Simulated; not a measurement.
# 5 BF3 + 5 H2 in a periodic box: molecular dynamics

The plan is to see how the packed molecules move, order and perhaps react. The start is relaxed first. Runs: 240 steps of 0.5 fs under a Langevin thermostat at 500 K; 270 steps of 0.5 fs under a Langevin thermostat at 500 K. The molecules were packed at random to 1.137 g/cm³.

Program: an electronic-structure code. Level of theory: DFT PBE+D3(BJ), plane waves, PAW, scalar-relativistic, no spin polarisation. These are calculated values, not measurements.

**1. The starting structure**

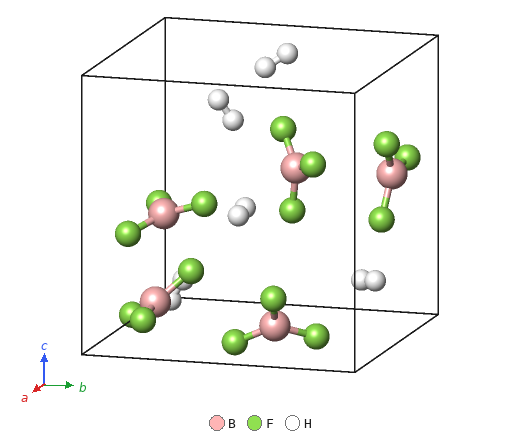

The starting structure, seen slightly off an axis (boron pink, fluorine green, hydrogen white). Each atom of the cell is drawn once.

The coordinates stand in the first input below.

**2. Relaxing the start**

Contents of input.yaml:

```yaml
accuracy: low
crystal:
  lattice:
    - [7.98957, 0.0, 0.0]
    - [0.0, 7.98957, 0.0]
    - [0.0, 0.0, 7.98957]
  atoms:
    - { symbol: B, position: [0.6468062, 0.5854364, 0.0527147] }
    - { symbol: F, position: [0.5470853, 0.7071545, 0.0016325] }
    - { symbol: F, position: [0.7559489, 0.6132782, 0.1738827] }
    - { symbol: F, position: [0.6373845, 0.4358764, -0.0173711] }
    - { symbol: B, position: [0.3898906, 0.069597, 0.0520675] }
    - { symbol: F, position: [0.552369, 0.0737079, 0.0211996] }
    - { symbol: F, position: [0.3225531, 0.1796614, 0.1556073] }
    - { symbol: F, position: [0.2947497, -0.0445783, -0.0206042] }
    - { symbol: B, position: [0.9270261, 0.2643299, 0.4925863] }
    - { symbol: F, position: [0.9523183, 0.4200492, 0.5423939] }
    - { symbol: F, position: [1.0543625, 0.1723977, 0.4405969] }
    - { symbol: F, position: [0.7743977, 0.200543, 0.494768] }
    - { symbol: B, position: [0.5910383, 0.6462235, 0.6103407] }
    - { symbol: F, position: [0.7155499, 0.7456792, 0.6547748] }
    - { symbol: F, position: [0.4998174, 0.5711048, 0.7261203] }
    - { symbol: F, position: [0.5577476, 0.6218863, 0.4501271] }
    - { symbol: B, position: [0.333832, 0.9183528, 0.5535398] }
    - { symbol: F, position: [0.437513, 0.9310267, 0.6818308] }
    - { symbol: F, position: [0.1704016, 0.9252866, 0.5782669] }
    - { symbol: F, position: [0.3935813, 0.8987452, 0.4005217] }
    - { symbol: H, position: [0.0613703, 0.0712719, 0.0636497] }
    - { symbol: H, position: [0.0509866, 0.0229701, -0.0142742] }
    - { symbol: H, position: [0.4020404, 0.3041416, 0.7937719] }
    - { symbol: H, position: [0.3754459, 0.3495357, 0.7179753] }
    - { symbol: H, position: [0.7263842, 0.9771259, 0.2553626] }
    - { symbol: H, position: [0.6658824, 0.9088888, 0.2413534] }
    - { symbol: H, position: [0.338372, 0.357867, 0.3685036] }
    - { symbol: H, position: [0.2466451, 0.3545349, 0.3778897] }
    - { symbol: H, position: [0.0183488, 0.4395978, 0.8882414] }
    - { symbol: H, position: [0.0610827, 0.3714919, 0.8429819] }
basis:
  ecutwfc: 420.0
kpoints:
  mp_grid: { grid: [1, 1, 1] }
hamiltonian:
  xc: pbe
  dispersion: d3bj
scf:
  occupations: { method: fermi_dirac, width: 0.05 }
  lower_state_search: "off"
relax:
  f_tol: 0.3
  max_steps: 15
  adjacent_minimum: "off"
output:
  write_density: true
  write_potential: true
  elf: true
  volumetric_format: npy
```

Started as:

```console
$ dft run input.yaml --threads 1 --pin off --max-ram 3072MiB --backend cpu --events-out ev --progress --plain --runs-dir out
```

Output, cut to the lines that bear on the results:

```text
Warning: RAYON_NUM_THREADS=1 ignored (pool sized by the plan → 1); use --threads N
[...]
Pseudopotentials: kind: paw
Pseudopotential: B, paw, valence charge 3, recommended cutoff 420 eV (normal), B.paw
Pseudopotential: F, paw, valence charge 7, recommended cutoff 420 eV (normal), F.paw
Pseudopotential: H, paw, valence charge 1, recommended cutoff 420 eV (normal), H.paw
Functional definition: PBE
[...]
Crystal: 30 atoms, lattice volume = 510.000 Å³
Basis set: ecut = 420 eV, 9939 PW (Γ), exchange–correlation on 108×108×108 points (8 copies of the dense FFT grid, shifted against one another)
Bands: 95, of which v1, the nominal top of the filled ones, is band 65 counted from 1 (64 counted from 0)
Symmetry: 1 space group operations
Space group: P1 (ITA 1), of the structure as read, at distance tolerance 8.0e-5 Å
k-points: 1
[...]
SCF iter   1: F=—  HF=-13077.615761 eV  |F-HF|=—  |Δ(HF+E_count)|=         —  Δρ=2.71e-3  dr2=7.04e-2  ethr=1.77e-3  ⟨swp⟩=6.0  Hψ=417  notcnv=0  defer=4
[...]
relax step   1: F+E_penalty+E_count = -13077.58581777 eV  Δ(F+E_penalty+E_count) = +0.000e0 eV  max|allowed force component| = 7.088e-1 eV/Å  Δτ_max = 0.0000 Å  (6 SCF iters, dr2 threshold 1.00e-4 eV, accepted)
[...]
relax step   6: F+E_penalty+E_count = -13078.91146698 eV  Δ(F+E_penalty+E_count) = -1.060e-1 eV  max|allowed force component| = 2.175e-1 eV/Å  Δτ_max = 0.2000 Å  (8 SCF iters, accepted)
[...]
relax step   7: F+E_penalty+E_count = -13078.95929843 eV  Δ(F+E_penalty+E_count) = -4.783e-2 eV  max|allowed force component| = 6.621e-1 eV/Å  Δτ_max = 0.1989 Å  (8 SCF iters, accepted)
```

**3. The log goes on: start relaxed**

Output, continued:

```text
preconditioner: auto → Resta (q_TF=auto, 2.172 Å⁻¹)  ε∞=2.0  [insulator: Δε(μ)=8.354 eV  Ē_g=18.313 eV  σ=0.050 eV  W_gap=1.00  n_scr=80 (ndim 8)  ℏωp=18.7 eV  f_vac=0.384  D(μ)=0.00/eV (n_scr^D=0)  ε∞_Penn≈2.0]
relax step   8: F+E_penalty+E_count = -13078.96272573 eV  Δ(F+E_penalty+E_count) = -3.427e-3 eV  max|allowed force component| = 8.287e-1 eV/Å  Δτ_max = 0.1657 Å  (6 SCF iters, dr2 threshold 1.00e-4 eV, accepted)
preconditioner: auto → Resta (q_TF=auto, 2.172 Å⁻¹)  ε∞=2.0  [insulator: Δε(μ)=8.498 eV  Ē_g=18.369 eV  σ=0.050 eV  W_gap=1.00  n_scr=80 (ndim 8)  ℏωp=18.7 eV  f_vac=0.385  D(μ)=0.00/eV (n_scr^D=0)  ε∞_Penn≈2.0]
relax step   9: F+E_penalty+E_count = -13079.07794693 eV  Δ(F+E_penalty+E_count) = -1.152e-1 eV  max|allowed force component| = 8.328e-2 eV/Å  Δτ_max = 0.2000 Å  (6 SCF iters, dr2 threshold 1.00e-4 eV, accepted)
preconditioner: auto → Resta (q_TF=auto, 2.172 Å⁻¹)  ε∞=2.0  [insulator: Δε(μ)=8.500 eV  Ē_g=18.356 eV  σ=0.050 eV  W_gap=1.00  n_scr=80 (ndim 8)  ℏωp=18.7 eV  f_vac=0.385  D(μ)=0.00/eV (n_scr^D=0)  ε∞_Penn≈2.0]
relax step  10: F+E_penalty+E_count = -13079.07795189 eV  Δ(F+E_penalty+E_count) = -4.960e-6 eV  max|allowed force component| = 8.327e-2 eV/Å  Δτ_max = 0.0000 Å  (4 SCF iters, accepted)
NSCF: frozen V_eff on 1 k-points
the band table was solved once a step of the walk had ended and its energy, with any forces and stress, was formed, with the checks that follow a solve (540 applications of the Hamiltonian). They found nothing against the state; the energy, forces and stress were not computed again (output.eigenvalues in the input reference)
WARN: The input density's exchange-correlation potential varies sharply where the density is thin. Do not read a vacuum level from v_tot or v_xc, or from such a field of the output density. On a cell that repeats whose density bears no net charge and no dipole along the vacuum's axis use v_es (v_loc + v_h of the components); under efield.dipole_correction with no amplitude use v_es + v_field, which holds any external_charges[].barrier, or the levels of the report's work_function block, which leave it out; under a non-zero efield.amplitude the vacuum is tilted and has no level; on a cell that repeats and bears such a dipole with no correction it is tilted too, and efield.dipole_correction with no amplitude gives each side of its ramp a level where efield: is served; in a cell that repeats whose density bears a net charge (total_charge, or a fill off its count) it is curved and has none; of a slab under crystal.periodic whose density bears no net charge use v_es, which has a level on each side, short of where the two are joined; of another it falls or rises all the way out and has none; of a slab beside external_charges read slab_vacuum_level instead, which it has where they leave it neutral. The grid or the basis barely resolves most such structure, and the values can differ between equally converged runs; as a rule a tighter scf.convergence.dr2_threshold does not remove it. Where the density itself ripples (under the LDA too) a higher basis.ecutwfc lessens it. The files hold the spikes' plane waves up to the density's cutoff. Files: v_tot and the like, and their columns of v_z.tsv (output.write_potential); v_xc and the like, and their columns of v_comp_z.tsv (output.write_potential_components); where files of the output density stand in their place, no point of their own thin density is over the threshold below, and this is of outcome.potential() and, of a run that writes arrays (npy), the arrays of these names. Measured: with its Gaussian average of σ = 0.25 Å subtracted twice, the exchange-correlation potential is over 0.1 eV at 952 of the grid points where the equally averaged density (valence and model cores) is under 1e-3 e/Å³, and 2.30 eV at the most among them, at an averaged density of 5.8e-4 e/Å³. See output.write_potential in the manual, Limitations
Free energy (F): -13079.077952 eV
Harris-Foulkes:  -13079.077952 eV  (|F-HF|=1.76e-8)
Internal energy: -13079.077952 eV  (E = F + TS)
E sigma→0 (E₀):  -13079.077952 eV
Fermi energy:    -1.557286 eV
--- Per-component energies (eV) ---
  E_band       = -1618.013282
  E_kinetic    = 3466.073387
  E_local      = -15737.102548  (includes V_loc(G=0)·N_el)
  E_nonlocal   = 1174.774119
  E_hartree    = 6156.275169
  E_xc         = -1431.353505
  E_vxc        = -1818.419284  (∫ρ·V_xc dr)
  E_paw        = -3410.063571  (= ΣΔE_a)
  E_vpaw       = -1015.899687  (= ΣTr[D̂ρ^β])
  E_aug_tail   = 0.018606  (compensation charges beyond the density's cutoff)
  E_ewald      = -3296.868334
  E_disp       = -0.831274  (pairwise vdW)
  E_smearing   = -0.000000  (= −TS)
  E_closure    = 0.000000  (closes the sum)
  Σ components = -13079.077952   (vs F -13079.077952, Δ=0.00e0)
--- Forces (eV/Å), atoms counted from 1 ---
  atom   1  B     -0.05525640     0.02402530     0.04243355
  atom   2  F      0.01772305    -0.00897376    -0.00568901
  atom   3  F      0.00668605    -0.01190239    -0.01571119
  atom   4  F      0.01855316    -0.03104991    -0.02491439
  atom   5  B      0.01416477     0.02324306    -0.00242891
  atom   6  F     -0.03981217    -0.00307454    -0.00072636
  atom   7  F      0.01462630    -0.02432303    -0.01915473
[...]
  atom   8  F      0.00030212     0.00507237    -0.00192307
  atom   9  B     -0.02833160    -0.05175008     0.06830142
  atom  10  F      0.03149308     0.01044508    -0.00845143
  atom  11  F     -0.03167633     0.02409247    -0.01469661
  atom  12  F      0.04368487     0.01085242    -0.04003301
  atom  13  B     -0.03085137     0.00972713     0.01622788
  atom  14  F      0.00093837    -0.00380348     0.01024328
  atom  15  F      0.00378293     0.01909490     0.01689725
  atom  16  F      0.01634442     0.00809304    -0.01344147
  atom  17  B      0.00609315    -0.04717069    -0.08326755
  atom  18  F      0.00324222     0.00784462    -0.01162444
  atom  19  F     -0.03033542     0.01862463     0.01613515
  atom  20  F     -0.01010994     0.01752496     0.06831732
  atom  21  H      0.00337280     0.01539839     0.00773967
  atom  22  H      0.00278653    -0.01211825    -0.02258624
  atom  23  H     -0.06521114     0.03754845    -0.02073395
  atom  24  H      0.07076765    -0.04620653     0.03375917
  atom  25  H      0.00359763    -0.00170805    -0.00356337
  atom  26  H      0.00749324    -0.00609307     0.00983534
  atom  27  H     -0.05846439    -0.00783795    -0.00742694
  atom  28  H      0.06904589     0.01629892    -0.00520790
  atom  29  H      0.04702756    -0.06424473    -0.01589231
  atom  30  H     -0.03152388     0.07238245     0.02756106
  max |Σ_I F_I| component: 1.53e-4 eV/Å
--- Band table (eV) ---
  k-point 0: bands = ["-28.0237", "-27.9539", "-27.9375", "-27.9002", "-27.6957", "-27.0640", "-27.0123", "-27.0071", "-26.9863", "-26.9728", "-26.9703", "-26.9430", "-26.9155", "-26.7411", "-26.7168", "-11.0295", "-10.9485", "-10.9151", "-10.8827", "-10.6761", "-10.0477", "-10.0243", "-9.9661", "-9.9528", "-9.9389", "-9.9333", "-9.8977", "-9.8687", "-9.6882", "-9.6692", "-9.1586", "-9.0479", "-8.8946", "-8.7556", "-8.6026", "-7.4105", "-7.3684", "-7.3294", "-7.2982", "-7.2328", "-7.2267", "-7.1890", "-7.1625", "-7.0996", "-7.0727", "-7.0414", "-6.9931", "-6.9906", "-6.9421", "-6.8774", "-6.8744", "-6.8528", "-6.8215", "-6.7407", "-6.7257", "-6.5369", "-6.2220", "-6.1870", "-6.1492", "-6.1257", "-6.0911", "-6.0364", "-5.9767", "-5.8796", "-5.8144", "2.6856", "3.2768", "3.3956", "3.5120", "3.6594", "3.7602", "3.9736", "4.1744", "4.2001", "4.4944", "4.7711", "5.0346", "5.2645", "5.5759", "6.0731", "6.2179", "6.4150", "6.5599", "6.7588", "6.9982", "7.1308", "7.3710", "7.5479", "7.6254", "7.8680", "8.1506", "8.3050", "8.5202", "8.7375", "9.0715"]
--- Relaxed structure (10 steps of the walk, 10 accepted, 0 SCFs on fresh bases) ---
  F+E_penalty+E_count = -13079.07795189 eV   max|allowed force component| = 8.327e-2 eV/Å
  atoms:
    - { symbol: B, position: [0.6894698260969346, 0.5302616187000334, 0.09457277925876828] }
    - { symbol: F, position: [0.5722930761393487, 0.6451946524818646, 0.11427805442867454] }
    - { symbol: F, position: [0.8232189978398843, 0.5301635698243214, 0.1933701271929488] }
    - { symbol: F, position: [0.6737230199748206, 0.413735825372417, -0.02185127253347506] }
    - { symbol: B, position: [0.4303971058241598, 0.03206673179779871, 0.01428129172757142] }
    - { symbol: F, position: [0.5838505821933778, 0.025627317515739597, -0.048143298208042876] }
    - { symbol: F, position: [0.39479044732175217, 0.1406390659640457, 0.13475193415029396] }
    - { symbol: F, position: [0.31271669708801775, -0.0682389001535643, -0.04449507822876531] }
    - { symbol: B, position: [0.9016471500344144, 0.31644002036515456, 0.46903926320709616] }
    - { symbol: F, position: [0.9564070350269882, 0.4386986322108678, 0.5663330541382228] }
    - { symbol: F, position: [1.0076607303204912, 0.23305600673360466, 0.37264064745134956] }
    - { symbol: F, position: [0.7411099441290161, 0.27437805833433937, 0.47250467666853835] }
    - { symbol: B, position: [0.6078040958260729, 0.6620617567613083, 0.6592791400731637] }
    - { symbol: F, position: [0.7303598726382955, 0.7186052282465523, 0.755358399900235] }
    - { symbol: F, position: [0.46012261987135017, 0.6254397661455862, 0.7247121337244126] }
    - { symbol: F, position: [0.6329628583449322, 0.6401098539825248, 0.4970295887080936] }
    - { symbol: B, position: [0.2557041938063837, 0.9089617802938537, 0.4942727077608732] }
    - { symbol: F, position: [0.4056275052811845, 0.9470533278061101, 0.5554060726241361] }
    - { symbol: F, position: [0.12033080997988892, 0.9367444889486559, 0.5849456327142252] }
    - { symbol: F, position: [0.2438496600664124, 0.8423629981023946, 0.34313551951060106] }
    - { symbol: H, position: [-0.0376691552279933, 0.10095946416084285, 0.05027211640057665] }
    - { symbol: H, position: [-0.04201317885592785, 0.02813362419464062, -0.008823890394025388] }
    - { symbol: H, position: [0.42036191194719486, 0.2446495190324923, 0.707919026489991] }
    - { symbol: H, position: [0.3443450369789977, 0.30042550070029955, 0.7099994472249331] }
    - { symbol: H, position: [0.7328791428776111, 0.9844843011932197, 0.2870097916810378] }
    - { symbol: H, position: [0.6952314920267325, 0.9028687657108506, 0.31412777366224637] }
    - { symbol: H, position: [0.36872858268443204, 0.4514736739611174, 0.37899440539840556] }
    - { symbol: H, position: [0.28171201057008993, 0.4265396924725427, 0.3530797225639488] }
    - { symbol: H, position: [0.08523070341777282, 0.47520970160646275, 0.9358681424889397] }
    - { symbol: H, position: [0.10807862577736384, 0.3850779575339234, 0.9205835902150246] }
```

Wall time 34 s (1 thread of an x86-64 CPU, shared host); peak memory 0.52 GiB.

Step by step:

| step | energy from step 1 (eV/cell) | largest force component (eV/Å) |
| --- | --- | --- |
| 1 | 0.0000 | 0.7088 |
| 2 | -0.5198 | 0.9965 |
| 3 | -0.8622 | 0.6347 |
| 4 | -1.0578 | 0.6316 |
| 5 | -1.2196 | 0.3357 |
| 6 | -1.3256 | 0.2175 |
| 7 | -1.3735 | 0.6621 |
| 8 | -1.3769 | 0.8287 |
| 9 | -1.4921 | 0.0833 |
| 10 | -1.4921 | 0.0833 |

Step 1 is the start. Step 10 solves the same geometry again.

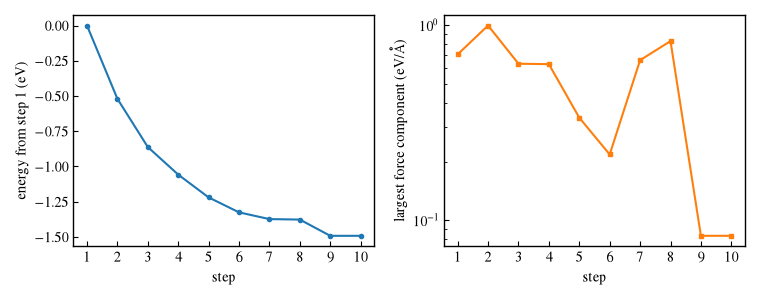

Energy and largest force along the relaxation.

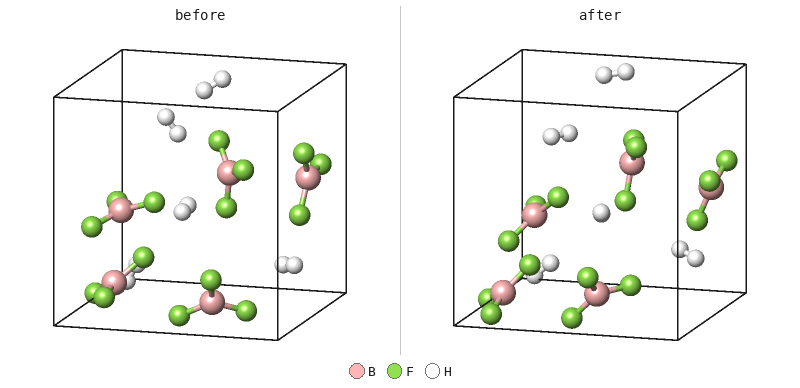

Before and after, at one scale. Each atom of the cell is drawn once.

Largest move: F20, 1.36 Å.

**4. Run 1**

240 steps of 0.5 fs under a Langevin thermostat at 500 K, from the relaxed start.

Contents of input.yaml:

```yaml
accuracy: low
crystal:
  lattice:
    - [7.98957, 0.0, 0.0]
    - [0.0, 7.98957, 0.0]
    - [0.0, 0.0, 7.98957]
  atoms:
    - { symbol: B, position: [0.68946983, 0.53026162, 0.09457278] }
    - { symbol: F, position: [0.57229308, 0.64519465, 0.11427805] }
    - { symbol: F, position: [0.823219, 0.53016357, 0.19337013] }
    - { symbol: F, position: [0.67372302, 0.41373583, -0.02185127] }
    - { symbol: B, position: [0.43039711, 0.03206673, 0.01428129] }
    - { symbol: F, position: [0.58385058, 0.02562732, -0.0481433] }
    - { symbol: F, position: [0.39479045, 0.14063907, 0.13475193] }
    - { symbol: F, position: [0.3127167, -0.0682389, -0.04449508] }
    - { symbol: B, position: [0.90164715, 0.31644002, 0.46903926] }
    - { symbol: F, position: [0.95640704, 0.43869863, 0.56633305] }
    - { symbol: F, position: [1.00766073, 0.23305601, 0.37264065] }
    - { symbol: F, position: [0.74110994, 0.27437806, 0.47250468] }
    - { symbol: B, position: [0.6078041, 0.66206176, 0.65927914] }
    - { symbol: F, position: [0.73035987, 0.71860523, 0.7553584] }
    - { symbol: F, position: [0.46012262, 0.62543977, 0.72471213] }
    - { symbol: F, position: [0.63296286, 0.64010985, 0.49702959] }
    - { symbol: B, position: [0.25570419, 0.90896178, 0.49427271] }
    - { symbol: F, position: [0.40562751, 0.94705333, 0.55540607] }
    - { symbol: F, position: [0.12033081, 0.93674449, 0.58494563] }
    - { symbol: F, position: [0.24384966, 0.842363, 0.34313552] }
    - { symbol: H, position: [-0.03766916, 0.10095946, 0.05027212] }
    - { symbol: H, position: [-0.04201318, 0.02813362, -0.00882389] }
    - { symbol: H, position: [0.42036191, 0.24464952, 0.70791903] }
    - { symbol: H, position: [0.34434504, 0.3004255, 0.70999945] }
    - { symbol: H, position: [0.73287914, 0.9844843, 0.28700979] }
    - { symbol: H, position: [0.69523149, 0.90286877, 0.31412777] }
    - { symbol: H, position: [0.36872858, 0.45147367, 0.37899441] }
    - { symbol: H, position: [0.28171201, 0.42653969, 0.35307972] }
    - { symbol: H, position: [0.0852307, 0.4752097, 0.93586814] }
    - { symbol: H, position: [0.10807863, 0.38507796, 0.92058359] }
basis:
  ecutwfc: 420.0
kpoints:
  mp_grid: { grid: [1, 1, 1] }
hamiltonian:
  xc: pbe
  dispersion: d3bj
scf:
  occupations: { method: fermi_dirac, width: 0.05 }
  lower_state_search: "off"
md:
  timestep: 0.5
  n_steps: 240
  ensemble: nvt_langevin
  temperature: 500.0
  initial_velocities: maxwell_boltzmann
  seed: 583277
  friction: 0.02
```

Started as:

```console
$ dft run input.yaml --threads 1 --pin off --max-ram 3072MiB --backend cpu --events-out ev --progress --plain --runs-dir out
```

Output, cut to the lines that bear on the results:

```text
Warning: md: disabling space-group detection — thermal motion breaks the input geometry's symmetry, so no spatial operation reduces the k-mesh or symmetrises the density; time reversal is kept, so that k and −k are solved as one point where they differ and the mesh holds both, and exact [...]
Warning: RAYON_NUM_THREADS=1 ignored (pool sized by the plan → 1); use --threads N
[...]
Pseudopotentials: kind: paw
Pseudopotential: B, paw, valence charge 3, recommended cutoff 420 eV (normal), B.paw
Pseudopotential: F, paw, valence charge 7, recommended cutoff 420 eV (normal), F.paw
[...]
md step     4: t =     2.00 fs  T =   418.1 K  F+E_penalty+E_count = -13078.92059798 eV  E_kin = 1.621379 eV  (7 SCF iters, 3 dispersion substeps)
[...]
md step     6: t =     3.00 fs  T =   441.9 K  F+E_penalty+E_count = -13078.95455634 eV  E_kin = 1.713445 eV  (6 SCF iters, 3 dispersion substeps)
[...]
md step     8: t =     4.00 fs  T =   451.0 K  F+E_penalty+E_count = -13078.92734591 eV  E_kin = 1.748820 eV  (5 SCF iters, 3 dispersion substeps)
md step     9: t =     4.50 fs  T =   438.7 K  F+E_penalty+E_count = -13078.85162631 eV  E_kin = 1.701004 eV  (5 SCF iters, 3 dispersion substeps)
md step    10: t =     5.00 fs  T =   426.5 K  F+E_penalty+E_count = -13078.76569363 eV  E_kin = 1.653879 eV  (7 SCF iters, 3 dispersion substeps)
```

**5. More of the same log: dynamics from the start**

Output, continued, cut to the lines that bear on the results:

```text
md step    11: t =     5.50 fs  T =   418.4 K  F+E_penalty+E_count = -13078.70625125 eV  E_kin = 1.622402 eV  (5 SCF iters, 3 dispersion substeps)
[...]
md step    26: t =    13.00 fs  T =   331.0 K  F+E_penalty+E_count = -13078.54383995 eV  E_kin = 1.283398 eV  (6 SCF iters, 3 dispersion substeps)
[...]
  atom   3  F      1.17132431    -0.06094970     0.78578053
  atom   4  F      0.46259016     1.87940226     0.94971245
  atom   5  B      1.83307922    -1.52428918    -0.12595967
  atom   6  F     -1.13128128     0.10876008    -0.10792017
  atom   7  F     -0.65251526     1.03203995     0.63891574
  atom   8  F     -0.15528175     0.33665134    -0.35383848
[...]
--- MD trajectory: 240 steps, t = 0.0 → 120.0 fs ---
  final state: T = 472.9 K   F+E_penalty+E_count = -13077.95940056 eV   E_kin = 1.833646 eV
```

Wall time 8.9 min (1 thread of an x86-64 CPU, shared host); peak memory 0.54 GiB.

(Part 1 of 3 ends here.)
